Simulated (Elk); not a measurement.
**A series of single points on ZnB**

System: ZnB (P4/mmm, 2 atoms in the cell).
Method: Kohn-Sham DFT of a periodic cell, PBE, APW+lo converged, no spin polarisation (Elk 11.2.3 (patched build)).

The 6 runs differ only in the geometry, by an even scaling of the cell at fixed fractional positions. The structure was built on a prototype by a generator; it need not be a known phase.

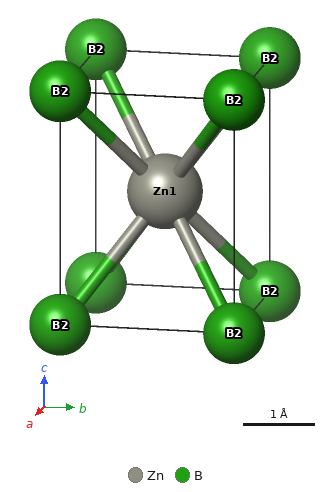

Figure 1. The structure of run 4 (ball-and-stick view of the cell of the calculation, seen slightly off an axis; atoms are numbered from 1 in the order of the input).

**Input file (elk.in) of run 4**
```
tasks
  0

xctype
  20

rgkmax
  10.0

gmaxvr
  20.0

lmaxapw
  10

lmaxo
  8

nrmtscf
  1.5

nxlo
  2

lorbcnd
  .true.

nempty
  8

epspot
  1e-06

epsengy
  1e-05

maxscl
  120

stype
  3

swidth
  0.001837466

tforce
  .true.

sppath
  './'

avec
  4.76538059962 0.00000000000 0.00000000000
  0.00000000000 4.76538059962 0.00000000000
  0.00000000000 0.00000000000 6.45344849124

atoms
  2
  'Zn.in'
  1
  0.5000000000 0.5000000000 0.5000000000   0.000 0.000 0.000
  'B.in'
  1
  0.0000000000 0.0000000000 0.0000000000   0.000 0.000 0.000

ngridk
  11 11 8
```

**Species file Zn.in of run 4**
```
 'Zn'                                       : spsymb
 'zinc'                                     : spname
  -30.0000                                  : spzn
   119233.3130                              : spmass
  0.365148E-06    2.2100    37.9880    500    : rminsp, rmt, rmaxsp, nrmt
  10                                        : nstsp
   1   0   1   2.00000  T                   : nsp, lsp, ksp, occsp, spcore
   2   0   1   2.00000  T
   2   1   1   2.00000  T
   2   1   2   4.00000  T
   3   0   1   2.00000  T
   3   1   1   2.00000  F
   3   1   2   4.00000  F
   3   2   2   4.00000  F
   3   2   3   6.00000  F
   4   0   1   2.00000  F
   1                                        : apword
    0.1500   0  F                           : apwe0, apwdm, apwve
   0                                        : nlx
   5                                        : nlorb
   0   2                                    : lorbl, lorbord
    0.1500   0  F                           : lorbe0, lorbdm, lorbve
    0.1500   1  F
   1   2                                    : lorbl, lorbord
    0.1500   0  F                           : lorbe0, lorbdm, lorbve
    0.1500   1  F
   2   2                                    : lorbl, lorbord
    0.1500   0  F                           : lorbe0, lorbdm, lorbve
    0.1500   1  F
   1   2                                    : lorbl, lorbord
    0.1500   0  F                           : lorbe0, lorbdm, lorbve
   -3.0221   0  T
   2   2                                    : lorbl, lorbord
    0.1500   0  F                           : lorbe0, lorbdm, lorbve
   -0.3778   0  T
```

**Species file B.in of run 4**
```
 'B'                                        : spsymb
 'boron'                                    : spname
  -5.00000                                  : spzn
   19707.24742                              : spmass
  0.894427E-06    1.6600    45.4840    300    : rminsp, rmt, rmaxsp, nrmt
   3                                        : nstsp
   1   0   1   2.00000  T                   : nsp, lsp, ksp, occsp, spcore
   2   0   1   2.00000  F
   2   1   1   1.00000  F
   1                                        : apword
    0.1500   0  F                           : apwe0, apwdm, apwve
   0                                        : nlx
   2                                        : nlorb
   0   2                                    : lorbl, lorbord
    0.1500   0  F                           : lorbe0, lorbdm, lorbve
    0.1500   1  F
   1   2                                    : lorbl, lorbord
    0.1500   0  F                           : lorbe0, lorbdm, lorbve
    0.1500   1  F
```

Command:
```bash
OMP_NUM_THREADS=4 elk
```

Run 3 differs from it as follows:
```diff
-  4.76538059962 0.00000000000 0.00000000000
-  0.00000000000 4.76538059962 0.00000000000
-  0.00000000000 0.00000000000 6.45344849124
+  4.70225554319 0.00000000000 0.00000000000
+  0.00000000000 4.70225554319 0.00000000000
+  0.00000000000 0.00000000000 6.36796228668
```

**Results, with one run withheld**

| run | volume per atom (Å³) | free energy per atom, from the lowest run given (meV) |
| --- | --- | --- |
| 1 | 10.007 | 13.75 |
| 2 | 10.220 | 4.48 |
| 3 | 10.432 | ? |
| 4 | 10.858 | 0.00 |
| 5 | 11.071 | 4.97 |
| 6 | 11.284 | 12.61 |

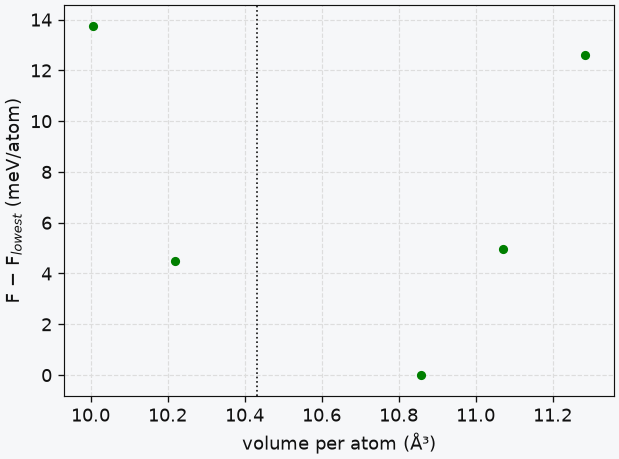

Figure 2. Free energy per atom of the runs given; the dotted line marks run 3.

What should run 3 give?

A cubic polynomial in V^(−2/3) (the Birch–Murnaghan form), fitted to the 5 runs given, misses them by under 0.01 meV per atom. With x = V^(−2/3) − 0.20634 Å⁻², it reads F = −1.9082 − 268.22 x + 2.2035e+05 x² + 2.9223e+05 x³ (meV per atom). At run 3 it gives −0.60 meV per atom, and the run itself gives −0.61. The fit has its minimum at 10.622 Å³ per atom, where V d²F/dV² gives 127 GPa. Cell shape and fractional positions are held, so this is the stiffness under even scaling; the relaxed bulk modulus wasn't computed.

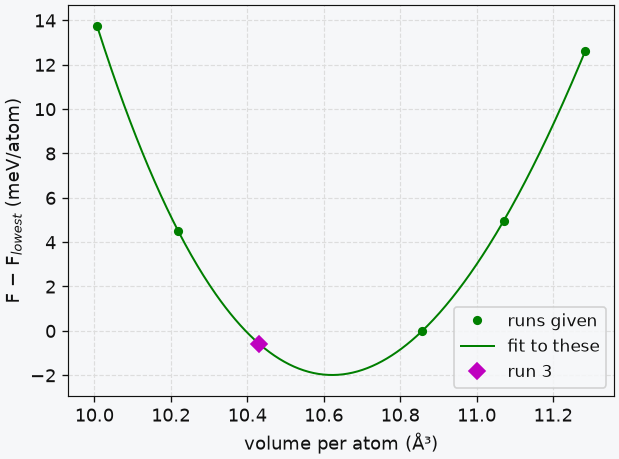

Figure 3. The fit and the withheld run.

**End of the output (run 3)**
```
[...]
 interstitial                :    2.927355970
 muffin-tins (core leakage)
  species : 1 (Zn)
   atom 1                    :    28.67670142     (  0.2500436636E-03)
  species : 2 (B)
   atom 1                    :    3.395942613     (  0.1721594968E-03)
 total in muffin-tins        :    32.07264403
 total calculated charge     :    34.99960691
 total charge                :    35.00000000
 error                       :   0.3930853877E-03

┌──────────────────────────────┐
│ Self-consistent loop stopped │
└──────────────────────────────┘

Warning : core states of species 1 leak from the muffin-tin :   0.2500436636E-03

Warning : core states of species 2 leak from the muffin-tin :   0.1721594968E-03

Wrote STATE.OUT

Warning : forces can be off the total's slope at a low rgkmax or by a GGA

Forces :
 species :    1 (Zn)
  atom :    1
   Hellmann-Feynman          :     0.00000000    0.00000000    0.00000000
   IBS                       :     0.00000000   -0.00000000    0.00000000
   total force               :     0.00000000    0.00000000    0.00000000
   total magnitude           :     0.00000000
 species :    2 (B)
  atom :    1
   Hellmann-Feynman          :    -0.00000000    0.00000000    0.00000000
   IBS                       :     0.00000000    0.00000000    0.00000000
   total force               :     0.00000000    0.00000000    0.00000000
   total magnitude           :     0.00000000
```

The program warns: core states of species 1 leak from the muffin-tin; core states of species 2 leak from the muffin-tin; forces can be off the total's slope: 2 to 8 per cent in diamond at rgkmax 7 and under, 4e-4 Ha/bohr in iron by PBE: check them with a larger rgkmax.

Run times: 6 timed runs behind this (PBE equation of state; inputs of 2 atoms) needed 73 to 81 s of wall time each (median 76 s), on 4 threads of Arm Neoverse N1. The hosts were shared with other jobs.
